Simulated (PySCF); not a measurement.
# C₇H₉N: runs on many settings, part 3 of 3

PySCF 2.14.0. Atoms count from 0. Earlier steps stand in the parts before.

**6. J couplings: KT3/def2-SVPD**

What the job is given:

```
{"job": {"kind": "j", "xc": "KT3", "basis": "def2-SVPD", "scf": {"max_cycle": 64}}, "charge": 0, "multiplicity": 1}
N      1.664234     0.558505     2.821600
C      1.336060     0.092622     1.829830
C      0.916563    -0.478436     0.578950
C      1.059883     0.516363    -0.607597
C     -0.405959     0.581740    -1.036702
C     -0.813398    -0.899852    -0.994707
C     -0.605539    -0.708107     0.514584
C     -1.123571     0.724169     0.315340
H      1.477007    -1.404419     0.417583
H      1.710139     0.125944    -1.389744
H      1.442664     1.485669    -0.286838
H     -0.641847     1.219714    -1.883344
H     -0.172753    -1.615653    -1.507336
H     -1.852628    -1.069253    -1.263231
H     -1.029742    -1.383067     1.252948
H     -0.762928     1.487170     1.002935
H     -2.205183     0.778921     0.225819
```

Method: KT3/def2-SVPD indirect spin-spin coupling, non-relativistic, gas phase.

Output:

```text
final grid: 137800 points
cycle   1  E = -331.8410856662  dE =  9.937e-01  |g| = 5.749e-01  |ddm| = 8.385e+00
cycle   2  E = -331.5546179947  dE =  2.865e-01  |g| = 1.225e+00  |ddm| = 3.468e+00
cycle   3  E = -331.9083265913  dE = -3.537e-01  |g| = 3.164e-01  |ddm| = 2.593e+00
cycle   4  E = -331.9317434311  dE = -2.342e-02  |g| = 7.680e-02  |ddm| = 6.334e-01
cycle   5  E = -331.9330347696  dE = -1.291e-03  |g| = 1.815e-02  |ddm| = 4.634e-01
cycle   6  E = -331.9331117552  dE = -7.699e-05  |g| = 6.353e-03  |ddm| = 8.993e-02
cycle   7  E = -331.9331223040  dE = -1.055e-05  |g| = 1.275e-03  |ddm| = 1.932e-02
cycle   8  E = -331.9331227192  dE = -4.152e-07  |g| = 2.651e-04  |ddm| = 4.469e-03
cycle   9  E = -331.9331227363  dE = -1.714e-08  |g| = 6.846e-05  |ddm| = 1.180e-03
cycle  10  E = -331.9331227374  dE = -1.096e-09  |g| = 2.505e-05  |ddm| = 2.547e-04
cycle  11  E = -331.9331227375  dE = -9.049e-11  |g| = 1.617e-05  |ddm| = 1.005e-04
converged SCF energy = -331.9331227375

Indirect spin-spin couplings (Hz)
  i      j    bonds     total        FC       PSO       DSO        SD
  0 N    1 C    1    -52.122   -48.384     1.166    -0.019    -4.884
  0 N    2 C    2      6.405     6.125     0.325     0.057    -0.102
  0 N    3 C    3     -2.978    -2.892    -0.104     0.024    -0.006
  0 N    5 C    4     -0.323    -0.301    -0.065     0.034     0.009
  0 N    6 C    3     -2.865    -2.916     0.052     0.021    -0.023
  0 N    8 H    3     -4.049    -4.022    -0.249     0.189     0.033
  0 N   11 H    5     -0.253    -0.289    -0.090     0.123     0.004
  0 N   13 H    5     -0.228    -0.246    -0.112     0.129     0.001
  0 N   14 H    4      0.233     0.198     0.008     0.069    -0.042
  1 C    2 C    1    131.412   132.587    -1.497     0.321         -
  1 C    3 C    2     -7.056    -6.947    -0.176     0.068         -
  1 C    4 C    3      1.098     1.093     0.025    -0.020         -
  1 C    5 C    3      8.296     8.308     0.041    -0.053         -
  1 C    6 C    2     -6.775    -6.718    -0.137     0.081         -
  1 C    7 C    3      2.319     2.314    -0.053     0.058         -
  1 C    8 H    2    -14.846   -14.747    -0.187     0.088         -
  1 C    9 H    3      3.264     3.320     0.132    -0.187         -
  1 C   10 H    3      7.803     7.633    -0.207     0.377         -
  1 C   11 H    4     -0.500    -0.429     0.218    -0.289         -
  1 C   12 H    4     -0.321    -0.294     0.176    -0.204         -
  1 C   13 H    4      1.498     1.566     0.246    -0.314         -
  1 C   14 H    3      1.490     1.424    -0.061     0.127         -
  1 C   15 H    4     -0.390    -0.553    -0.319     0.482         -
  2 C    3 C    1     59.613    59.121     0.206     0.287         -
  2 C    4 C    2      0.770     0.761    -0.061     0.070         -
  2 C    5 C    2      0.922     0.952    -0.099     0.070         -
  2 C    6 C    1     63.125    63.285    -0.472     0.311         -
  2 C    7 C    2     -2.107    -2.050    -0.124     0.067         -
  2 C    8 H    1    184.400   182.809     0.382     1.209         -
  2 C    9 H    2     -5.193    -5.261     0.048     0.021         -
  2 C   10 H    2     -6.153    -6.231     0.062     0.015         -
  2 C   11 H    3      8.960     9.097     0.312    -0.449         -
  2 C   12 H    3      4.609     4.518    -0.122     0.213         -
  2 C   13 H    3     11.561    11.679     0.309    -0.426         -
  2 C   14 H    2      0.602     0.652    -0.000    -0.050         -
  2 C   15 H    3      4.604     4.552    -0.133     0.184         -
  2 C   16 H    3     10.178    10.310     0.304    -0.437         -
  3 C    4 C    1     64.326    64.650    -0.597     0.272         -
  3 C    5 C    2     -2.756    -2.654    -0.150     0.048         -
  3 C    6 C    2      0.678     0.653    -0.029     0.054         -
  3 C    7 C    2     -2.022    -1.946    -0.128     0.051         -
  3 C    8 H    2     -6.459    -6.509     0.078    -0.029         -
  3 C    9 H    1    180.166   178.737     0.449     0.980         -
  3 C   10 H    1    181.494   180.114     0.373     1.007         -
  3 C   11 H    2      1.933     2.035     0.041    -0.143         -
  3 C   12 H    3      4.245     4.213    -0.104     0.136         -
  3 C   13 H    3      9.887    10.043     0.319    -0.475         -
  3 C   14 H    3      6.739     6.887     0.342    -0.489         -
  3 C   15 H    3      4.315     4.285    -0.127     0.157         -
  3 C   16 H    3     10.114    10.269     0.318    -0.473         -
  4 C    5 C    1     50.135    49.876    -0.004     0.264         -
  4 C    6 C    2    -11.583   -11.596    -0.101     0.113         -
  4 C    7 C    1     51.013    50.742     0.004     0.267         -
  4 C    8 H    3      0.798     0.886     0.211    -0.298         -
  4 C    9 H    2     -5.130    -5.085    -0.012    -0.033         -
  4 C   10 H    2     -5.786    -5.747    -0.029    -0.010         -
  4 C   11 H    1    201.690   200.484     0.108     1.098         -
  4 C   12 H    2     -5.406    -5.457     0.176    -0.125         -
  4 C   13 H    2     -5.086    -5.155     0.150    -0.080         -
  4 C   14 H    3     15.631    15.844     0.338    -0.551         -
  4 C   15 H    2     -5.558    -5.613     0.157    -0.103         -
  4 C   16 H    2     -4.841    -4.916     0.150    -0.076         -
  5 C    6 C    1     50.901    50.681    -0.048     0.268         -
  5 C    7 C    2    -13.107   -13.055    -0.121     0.068         -
  5 C    8 H    3      3.081     3.059    -0.047     0.070         -
  5 C    9 H    3      3.240     3.241    -0.032     0.031         -
  5 C   10 H    3     10.624    10.792     0.303    -0.472         -
  5 C   11 H    2     -2.828    -2.797     0.195    -0.226         -
  5 C   12 H    1    176.122   174.739     0.386     0.997         -
  5 C   13 H    1    185.827   184.435     0.422     0.970         -
  5 C   14 H    2     -2.451    -2.419     0.185    -0.217         -
  5 C   15 H    3     17.556    17.778     0.318    -0.540         -
  5 C   16 H    3      4.133     4.101     0.011     0.021         -
  6 C    7 C    1     51.432    51.186    -0.027     0.273         -
  6 C    8 H    2     -6.453    -6.460    -0.029     0.036         -
  6 C    9 H    3      0.859     0.947     0.225    -0.313         -
  6 C   10 H    3      0.853     0.943     0.217    -0.307         -
  6 C   11 H    3     15.643    15.864     0.329    -0.550         -
  6 C   12 H    2     -5.669    -5.713     0.156    -0.112         -
  6 C   13 H    2     -4.253    -4.331     0.141    -0.062         -
  6 C   14 H    1    203.618   202.499    -0.015     1.134         -
  6 C   15 H    2     -5.974    -6.028     0.134    -0.080         -
  6 C   16 H    2     -4.547    -4.623     0.133    -0.057         -
  7 C    8 H    3      7.765     7.925     0.308    -0.469         -
  7 C    9 H    3      9.869    10.033     0.312    -0.476         -
  7 C   10 H    3      3.254     3.236    -0.041     0.059         -
  7 C   11 H    2     -2.707    -2.681     0.191    -0.216         -
  7 C   12 H    3     16.871    17.103     0.316    -0.548         -
  7 C   13 H    3      4.056     4.028     0.002     0.026         -
  7 C   14 H    2     -2.633    -2.607     0.177    -0.203         -
  7 C   15 H    1    180.656   179.322     0.293     1.041         -
  7 C   16 H    1    187.464   186.055     0.418     0.990         -
  8 H    9 H    3      7.823     7.547    -0.394     0.670         -
  8 H   10 H    3      2.537     3.099     1.352    -1.915         -
  8 H   11 H    4     -0.977    -0.452     1.361    -1.886         -
  8 H   12 H    4      0.191    -0.256    -1.042     1.489         -
  8 H   13 H    4     -0.263     0.160     1.091    -1.515         -
  8 H   14 H    3      1.673     1.762     0.330    -0.419         -
  8 H   15 H    4     -0.752    -0.221     1.330    -1.861         -
  8 H   16 H    4      0.801     1.366     1.493    -2.058         -
  9 H   10 H    2    -14.897   -14.549     1.648    -1.997         -
  9 H   11 H    3      1.297     1.446     0.439    -0.588         -
  9 H   12 H    4      0.164    -0.219    -0.929     1.311         -
  9 H   13 H    4     -0.315     0.137     1.138    -1.590         -
  9 H   14 H    4     -0.659    -0.117     1.391    -1.932         -
  9 H   15 H    4     -0.596    -0.092     1.265    -1.769         -
  9 H   16 H    4      1.375     1.945     1.505    -2.076         -
 10 H   11 H    3      1.433     1.568     0.398    -0.533         -
 10 H   12 H    4     -0.565    -0.066     1.266    -1.765         -
 10 H   13 H    4      1.466     2.030     1.490    -2.055         -
 10 H   14 H    4     -0.615    -0.063     1.412    -1.964         -
 10 H   15 H    4      0.166    -0.269    -1.055     1.489         -
 10 H   16 H    4     -0.276     0.163     1.111    -1.550         -
 11 H   12 H    3     -0.434    -0.040     0.961    -1.356         -
 11 H   13 H    3      2.858     2.985     0.443    -0.570         -
 11 H   14 H    4      5.226     5.881     1.705    -2.359         -
 11 H   15 H    3     -0.424    -0.045     0.919    -1.298         -
 11 H   16 H    3      2.807     2.927     0.434    -0.554         -
 12 H   13 H    2    -11.349   -10.947     1.824    -2.226         -
 12 H   14 H    3     -0.443    -0.064     0.927    -1.306         -
 12 H   15 H    4      6.900     7.531     1.659    -2.291         -
 12 H   16 H    4     -0.532     0.081     1.466    -2.079         -
 13 H   14 H    3      2.807     2.923     0.421    -0.538         -
 13 H   15 H    4     -0.474     0.125     1.443    -2.042         -
 14 H   15 H    3     -0.385    -0.029     0.875    -1.231         -
 14 H   16 H    3      2.646     2.755     0.409    -0.518         -
 15 H   16 H    2    -11.650   -11.268     1.741    -2.123         -
```

Wall time 68 s (1 thread of Intel Xeon Platinum 8259CL at 2.50GHz, shared host); peak memory 0.76 GiB.

The cap on cycles was not reached: the SCF converged in 11 cycles.

This basis has no tight s functions, so the Fermi-contact terms are rough.

This run: J(C6,H14) 203.6 Hz, J(C4,H11) 201.7 Hz, J(C7,H16) 187.5 Hz.

**7. Comparing the runs: electronic excitations**

Excitations and ground-state properties, with basis size and wall time:

```
                run  lowest singlet (eV)  brightest (eV)      f  gap (eV)  α (Å³)  μ (D)  functions  time
BHandHLYP/def2-SVPD                 7.65           10.21  0.047     11.08   11.18   4.44        232  82 s
     wB97X/def2-SVP                 7.93           10.96  0.197     14.48   10.13   4.08        157  67 s
```

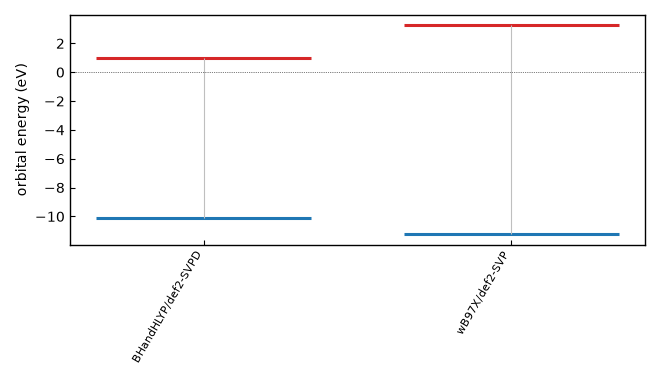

HOMO (blue) and LUMO (red) run by run.

**8. Run by run: spin-spin couplings**

Couplings (Hz), with basis size and wall time:

```
          run  C6–H14  C4–H11  C2–H8  C7–H16  C5–H13  C3–H10  C3–H9  functions  time
   OPBE/6-31G   147.3   145.0  156.7   147.8   148.0   148.8  146.9         90  37 s
KT3/def2-SVPD   203.6   201.7  184.4   187.5   185.8   181.5  180.2        232  68 s
```

**9. Results**

This closing draws on all 3 parts.

| quantity | value |
| --- | --- |
| 13C shifts against TMS (PBE0/pcSseg-1) | 128.3, 46.0, 40.5, 40.5, 38.6, 37.8, 28.1 ppm |
| 1H shifts against TMS (PBE0/pcSseg-1) | 2.60, 2.57, 2.47, 2.08, 1.95, 1.78, 1.78, 1.44, 0.83 ppm |
| 15N shifts against NH3 (PBE0/pcSseg-1) | 296.8 ppm |
| lowest singlet (BHandHLYP/def2-SVPD) | 7.65 eV (162 nm), f = 0.000 |
| brightest single state of those computed | state 23, 10.21 eV, f = 0.047 |
| largest coupling of the table (OPBE/6-31G) | 1J(C,H) C2–H8, 156.7 Hz |
| range of the lowest singlet | 7.65 to 7.93 eV |
| range of J(C6,H14), mean over like pairs | 147.3 to 203.6 Hz |

**Reading.** Single values in the summary come from the first sound run of each kind (PBE0/pcSseg-1; BHandHLYP/def2-SVPD; OPBE/6-31G), which need not be the best level. At PBE0/pcSseg-1: Shielding is most anisotropic at N0 (span 490 ppm, paramagnetic term -369 ppm). The first singlet state (HOMO→LUMO+4 0.26, HOMO−1→LUMO+4 0.09) lies at 7.65 eV and is dark; of the 25 states computed, the strongest absorption comes from state 23 at 10.21 eV. At BHandHLYP/def2-SVPD, states above −ε(HOMO) (10.12 eV) lie where TDDFT describes them poorly and they hang on the basis; the brightest is among them. In the run at OPBE/6-31G, the largest coupling of the table is C2–H8, 156.7 Hz, of which the Fermi-contact term gives 154.8 Hz. Couplings across rotatable bonds belong to this one conformer; where others are populated, the observed values are averages. The lowest singlet runs from 7.65 eV (BHandHLYP/def2-SVPD) to 7.93 eV (wB97X/def2-SVP), while the orbital gap spans 11.08 to 14.48 eV. The lowest state need not be the same one in every run. The coupling C6–H14, as a mean over pairs of its kind, runs from 147.3 Hz (OPBE/6-31G) to 203.6 Hz (KT3/def2-SVPD). Couplings from bases without tight functions are rough.
